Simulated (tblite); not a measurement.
## Geometry relaxation, with input and output: CH12N4Si3 (part 1 of 2)

- system: CH12N4Si3, SMILES C=N[SiH2]N([SiH3])[SiH](N)N
- method: GFN2-xTB geometry optimisation, gas phase (tblite 0.8.0)

It belongs to a series of runs on one base structure; here: H on Si replaced by N=CH2.

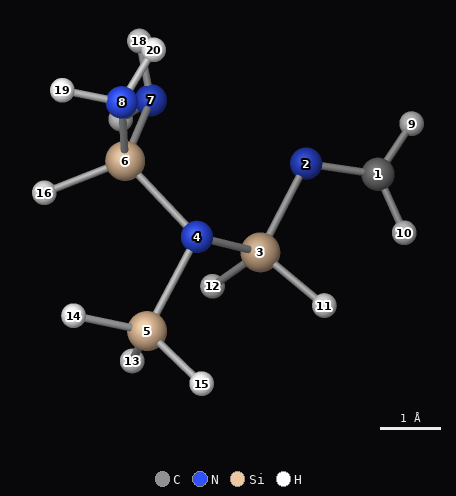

The starting structure (ball-and-stick view, seen at a tilt; atoms are numbered from 1 in the order of the input).

Key numbers:

```tsv
quantity	value
outcome	converged
total energy	−686.3681 eV
hardware	1 CPU thread, shared host
wall time	2.6 s
peak memory	0.18 GiB
```

Input:
```
{"job": {"kind": "relax", "xc": "GFN2-xTB", "basis": "xTB"}, "charge": 0, "multiplicity": 1}
C      2.816700     1.908300    -0.774500
N      1.602900     1.413800    -0.770200
Si     1.480400    -0.173800     0.040300
N     -0.054500    -0.408300     0.885300
Si    -0.054100    -2.147600     1.426700
Si    -1.512700    -0.090400    -0.082400
N     -1.080900     0.820200    -1.549800
N     -2.672900     0.862900     0.919700
H      3.004800     2.881800    -1.241800
H      3.630200     1.362200    -0.311200
H      2.561300    -0.229800     1.034600
H      1.592800    -1.232800    -0.965000
H      0.579000    -2.869400     0.292300
H     -1.437100    -2.563000     1.627500
H      0.796200    -2.257000     2.590400
H     -2.234100    -1.330300    -0.437500
H     -0.961200     0.166400    -2.346300
H     -1.800800     1.546300    -1.752000
H     -3.630900     0.476700     0.752700
H     -2.630300     1.874500     0.657900
```

The first line tells a small driver script what to run in tblite; the rest is the geometry in Å.

Run as:
```bash
OMP_NUM_THREADS=1 python <driver script> task.json out
```

What the program printed:
```
step      E/eV     max force
  0    -684.97862    3.509
  1    -685.28280    3.211
  2    -685.46411    0.896
  3    -685.52729    0.632
  4    -685.57196    0.531
  5    -685.60532    0.434
  6    -685.64312    0.751
  7    -685.70742    0.882
  8    -685.78757    0.807
  9    -685.84577    0.719
 10    -685.88200    0.483
 11    -685.90835    0.449
 12    -685.92815    0.455
 13    -685.94908    0.342
 14    -685.96546    0.319
 15    -685.97906    0.328
 16    -685.99317    0.369
 17    -686.00422    0.434
 18    -686.01488    0.252
 19    -686.02428    0.222
 20    -686.03486    0.343
 21    -686.05139    0.418
 22    -686.07093    0.402
 23    -686.08784    0.367
 24    -686.10072    0.393
 25    -686.09305    0.992
 26    -686.11913    0.320
 27    -686.12673    0.226
 28    -686.14166    0.179
 29    -686.14597    0.191
 30    -686.15450    0.301
 31    -686.16107    0.273
 32    -686.16737    0.175
 33    -686.17339    0.172
 34    -686.18192    0.178
 35    -686.18851    0.152
 36    -686.19299    0.177
 37    -686.19676    0.226
 38    -686.20116    0.233
 39    -686.20554    0.152
 40    -686.20841    0.098
 41    -686.21000    0.103
 42    -686.21159    0.133
 43    -686.21371    0.125
 44    -686.21626    0.131
 45    -686.21850    0.117
 46    -686.22012    0.111
 47    -686.22140    0.129
 48    -686.22270    0.105
 49    -686.22430    0.136
 50    -686.22649    0.138
 51    -686.22866    0.108
 52    -686.23067    0.120
 53    -686.23217    0.103
 54    -686.23328    0.080
 55    -686.23433    0.088
 56    -686.23584    0.085
 57    -686.23759    0.074
 58    -686.23891    0.078
 59    -686.23975    0.084
 60    -686.24065    0.077
 61    -686.24208    0.099
 62    -686.24411    0.100
 63    -686.24568    0.096
 64    -686.24664    0.073
 65    -686.24744    0.068
 66    -686.24870    0.092
 67    -686.25012    0.076
 68    -686.25113    0.098
 69    -686.25175    0.075
 70    -686.25256    0.096
 71    -686.25399    0.123
 72    -686.25606    0.107
 73    -686.25748    0.074
 74    -686.25834    0.062
 75    -686.25913    0.089
 76    -686.26052    0.142
 77    -686.26241    0.182
 78    -686.26461    0.140
 79    -686.26654    0.091
 80    -686.26811    0.092
 81    -686.27006    0.131
 82    -686.27243    0.112
 83    -686.27556    0.101
 84    -686.27716    0.076
 85    -686.27823    0.074
 86    -686.27941    0.132
 87    -686.28049    0.118
 88    -686.28175    0.119
 89    -686.28280    0.127
 90    -686.28367    0.059
 91    -686.28437    0.080
 92    -686.28535    0.078
 93    -686.28624    0.075
 94    -686.28687    0.083
 95    -686.28725    0.072
 96    -686.28774    0.046
 97    -686.28830    0.049
 98    -686.28884    0.054
 99    -686.28921    0.068
100    -686.28953    0.065
101    -686.28991    0.057
102    -686.29050    0.049
103    -686.29102    0.037
104    -686.29129    0.057
105    -686.29145    0.038
106    -686.29168    0.035
107    -686.29219    0.043
108    -686.29258    0.061
109    -686.29287    0.069
110    -686.29309    0.063
111    -686.29331    0.035
112    -686.29348    0.047
113    -686.29361    0.032
114    -686.29372    0.031
115    -686.29391    0.028
116    -686.29415    0.037
117    -686.29457    0.053
118    -686.29493    0.047
119    -686.29517    0.034
120    -686.29530    0.028
121    -686.29547    0.036
122    -686.29570    0.065
123    -686.29603    0.068
124    -686.29651    0.057
125    -686.29700    0.040
126    -686.29724    0.026
127    -686.29742    0.026
128    -686.29754    0.022
129    -686.29767    0.021
130    -686.29779    0.033
131    -686.29779    0.054
132    -686.29794    0.034
133    -686.29799    0.023
134    -686.29807    0.017
135    -686.29810    0.020
136    -686.29815    0.026
137    -686.29821    0.027
138    -686.29830    0.022
139    -686.29838    0.023
140    -686.29845    0.019
141    -686.29851    0.015
142    -686.29856    0.017
143    -686.29863    0.018
144    -686.29872    0.024
145    -686.29882    0.028
146    -686.29895    0.027
147    -686.29912    0.026
148    -686.29932    0.031
149    -686.29953    0.029
150    -686.29977    0.031
151    -686.30000    0.043
152    -686.30018    0.045
153    -686.30022    0.070
154    -686.30049    0.045
155    -686.30068    0.032
156    -686.30105    0.040
157    -686.30154    0.146
158    -686.30200    0.131
159    -686.30233    0.033
160    -686.30260    0.068
161    -686.30283    0.043
162    -686.30328    0.041
163    -686.30359    0.037
164    -686.30399    0.077
165    -686.30431    0.072
166    -686.30474    0.068
167    -686.30542    0.087
168    -686.30580    0.091
169    -686.30613    0.040
170    -686.30600    0.153
171    -686.30651    0.086
172    -686.30661    0.054
173    -686.30685    0.027
174    -686.30701    0.032
175    -686.30713    0.044
176    -686.30728    0.046
177    -686.30738    0.037
178    -686.30750    0.043
179    -686.30759    0.037
180    -686.30770    0.028
181    -686.30781    0.025
182    -686.30792    0.024
183    -686.30802    0.026
184    -686.30811    0.030
185    -686.30821    0.032
186    -686.30833    0.038
187    -686.30847    0.035
188    -686.30860    0.026
189    -686.30870    0.030
190    -686.30879    0.041
191    -686.30890    0.043
192    -686.30909    0.037
193    -686.30946    0.090
194    -686.30969    0.390
195    -686.31083    0.164
196    -686.31287    0.203
197    -686.26402    1.595
198    -686.31529    0.315
199    -686.31719    0.234
200    -686.32181    0.555
201    -686.32666    0.334
202    -686.33447    0.389
203    -686.34181    0.230
204    -686.34320    0.405
205    -686.34634    0.478
206    -686.35055    0.150
207    -686.35231    0.088
208    -686.35518    0.110
209    -686.35802    0.143
210    -686.35990    0.135
211    -686.36117    0.138
212    -686.36191    0.108
213    -686.36240    0.079
214    -686.36272    0.044
215    -686.36294    0.045
216    -686.36310    0.041
217    -686.36326    0.043
218    -686.36344    0.044
219    -686.36367    0.049
220    -686.36396    0.054
221    -686.36435    0.072
222    -686.36486    0.069
223    -686.36538    0.048
224    -686.36580    0.045
225    -686.36609    0.040
226    -686.36634    0.039
227    -686.36657    0.038
228    -686.36681    0.033
229    -686.36700    0.035
230    -686.36712    0.033
231    -686.36722    0.035
232    -686.36733    0.030
233    -686.36745    0.038
234    -686.36757    0.022
235    -686.36767    0.025
236    -686.36776    0.025
237    -686.36784    0.020
238    -686.36791    0.019
239    -686.36796    0.016
240    -686.36800    0.017
241    -686.36804    0.017
242    -686.36807    0.016
243    -686.36809    0.010
244    -686.36810    0.008
```

Trajectory as extended XYZ (Å, eV, eV/Å), 11 of the 245 frames kept, from step=0 to step=244:
```
20
Properties=species:S:1:pos:R:3:forces:R:3 step=0 energy=-684.97862
C     2.8167    1.9083   -0.7745   -3.3370  -0.9190  -0.1960
N     1.6029    1.4138   -0.7702    3.4360   0.4300   0.5650
Si    1.4804   -0.1738    0.0403   -0.7470   1.0340   0.0200
N    -0.0545   -0.4083    0.8853   -0.0710  -1.5950  -0.8520
Si   -0.0541   -2.1476    1.4267    0.0460   1.3120  -0.6360
Si   -1.5127   -0.0904   -0.0824   -0.0980   1.3230   0.4580
N    -1.0809    0.8202   -1.5498   -1.2530  -0.6860   0.1960
N    -2.6729    0.8629    0.9197    0.0420  -0.2380  -1.4430
H     3.0048    2.8818   -1.2418   -0.1120  -0.4770   0.1780
H     3.6302    1.3622   -0.3112    0.3030   0.3140  -0.0840
H     2.5613   -0.2298    1.0346   -0.1110  -0.1970   0.0410
H     1.5928   -1.2328   -0.9650    0.2600   0.1320  -0.1890
H     0.5790   -2.8694    0.2923   -0.3050  -0.2240   0.3800
H    -1.4371   -2.5630    1.6275    0.1240  -0.0410   0.1150
H     0.7962   -2.2570    2.5904    0.0760   0.0300   0.2180
H    -2.2341   -1.3303   -0.4375    0.0850   0.0810   0.0040
H    -0.9612    0.1664   -2.3463   -0.1170   1.0770   0.6230
H    -1.8008    1.5463   -1.7520    0.9780  -0.9340  -0.1600
H    -3.6309    0.4767    0.7527    1.1090   0.8840   0.3070
H    -2.6303    1.8745    0.6579   -0.3060  -1.3070   0.4560
20
Properties=species:S:1:pos:R:3:forces:R:3 step=24 energy=-686.10072
C     2.7161    2.0093   -0.7530   -0.0040  -0.0380   0.0530
N     1.6558    1.3599   -0.6486   -0.1870  -0.0460   0.0510
Si    1.4936   -0.2575   -0.0222    0.0720  -0.0570  -0.0520
N    -0.1166   -0.7284    0.4128    0.1400  -0.1040   0.0890
Si   -0.1417   -2.1517    1.4168    0.0170  -0.0970   0.0630
Si   -1.6257   -0.1598   -0.2738    0.2210   0.0950   0.0950
N    -1.3713    0.6367   -1.7747   -0.3490  -0.0300   0.1780
N    -2.4820    0.7974    0.8793    0.0080  -0.0340  -0.0500
H     2.6932    2.9853   -1.2399    0.0520  -0.1030   0.0710
H     3.6942    1.6635   -0.3837   -0.1560   0.1620  -0.0820
H     2.3688   -0.5101    1.1256    0.0130   0.1100   0.0650
H     1.9842   -1.0885   -1.1248   -0.0130  -0.1350  -0.1780
H     0.3991   -3.3032    0.6734   -0.0660   0.0730  -0.0280
H    -1.5025   -2.4539    1.8595    0.0710   0.1090  -0.0500
H     0.7505   -1.9354    2.5613   -0.1000   0.0320   0.0130
H    -2.4994   -1.2954   -0.5019   -0.0840  -0.2990  -0.1050
H    -0.5063    0.5173   -2.2568    0.2810   0.0740  -0.1250
H    -1.7168    1.5758   -1.8411    0.1270   0.1320  -0.1590
H    -3.4519    0.5546    0.9901    0.0090   0.1950   0.0920
H    -2.3466    1.7950    0.8986   -0.0530  -0.0390   0.0580
20
Properties=species:S:1:pos:R:3:forces:R:3 step=49 energy=-686.22430
C     2.4418    2.0423   -0.7360    0.0080  -0.0020   0.0080
N     1.5077    1.2179   -0.7236   -0.0330   0.0020  -0.0730
Si    1.5366   -0.4192   -0.1402    0.0050   0.0020   0.0310
N    -0.0654   -0.8621    0.3196   -0.0340   0.0090   0.0370
Si   -0.2092   -2.1423    1.4831   -0.0050  -0.0320   0.0140
Si   -1.5386   -0.1836   -0.3563   -0.0430   0.0730   0.0080
N    -1.2192    0.6792   -1.8132    0.0190  -0.0100  -0.0580
N    -2.3071    0.7616    0.8633   -0.0050  -0.0110   0.0160
H     2.2803    3.0341   -1.1505   -0.0300   0.0200  -0.0290
H     3.4474    1.8485   -0.3536    0.0510   0.0280   0.0380
H     2.4100   -0.5382    1.0250    0.0990  -0.0440   0.0830
H     2.0502   -1.2480   -1.2360   -0.0180  -0.0180  -0.0690
H     0.2423   -3.3974    0.8699    0.0320   0.0000  -0.0060
H    -1.6084   -2.2657    1.8791    0.0110   0.0220   0.0180
H     0.6354   -1.8385    2.6450   -0.0440  -0.0130  -0.0360
H    -2.4431   -1.2887   -0.6813    0.0130   0.0140   0.0120
H    -0.2667    0.6893   -2.1394   -0.0210   0.0150   0.0080
H    -1.6173    1.5983   -1.9152    0.0120  -0.0350   0.0260
H    -3.2737    0.6222    1.0927    0.0040   0.0280  -0.0160
H    -2.0082    1.7010    1.0643   -0.0190  -0.0470  -0.0110
20
Properties=species:S:1:pos:R:3:forces:R:3 step=73 energy=-686.25748
C     2.3503    2.0758   -0.7369   -0.0480  -0.0440   0.0350
N     1.5922    1.0951   -0.8599    0.0600   0.0380   0.0120
Si    1.5866   -0.5042   -0.1905   -0.0420   0.0140   0.0310
N    -0.0198   -0.8184    0.3754   -0.0260  -0.0520  -0.0050
Si   -0.2164   -2.1176    1.5144   -0.0160  -0.0240   0.0060
Si   -1.4917   -0.1722   -0.3332    0.0020  -0.0310   0.0020
N    -1.1550    0.6859   -1.7883   -0.0060  -0.0090  -0.0210
N    -2.2938    0.7267    0.9054   -0.0020   0.0310   0.0400
H     2.1340    2.9894   -1.2919    0.0360  -0.0490   0.0090
H     3.2407    2.1090   -0.0991   -0.0390  -0.0110  -0.0060
H     2.5040   -0.7338    0.9319    0.0100   0.0350  -0.0350
H     1.9473   -1.3260   -1.3536    0.0030   0.0020   0.0020
H     0.2209   -3.3723    0.8863    0.0370   0.0170   0.0200
H    -1.6220   -2.2261    1.8848   -0.0120   0.0220   0.0110
H     0.5883   -1.8424    2.7078    0.0400   0.0060  -0.0220
H    -2.3936   -1.2769   -0.6698    0.0240   0.0210  -0.0060
H    -0.1869    0.7335   -2.0644   -0.0320   0.0330  -0.0380
H    -1.5862    1.5880   -1.8986    0.0110   0.0200  -0.0400
H    -3.2964    0.7842    0.8904   -0.0360  -0.0180  -0.0360
H    -1.9077    1.6132    1.1868    0.0360  -0.0030   0.0430
```

Hardware: one thread of Arm Neoverse V1. The machine was shared with other jobs.
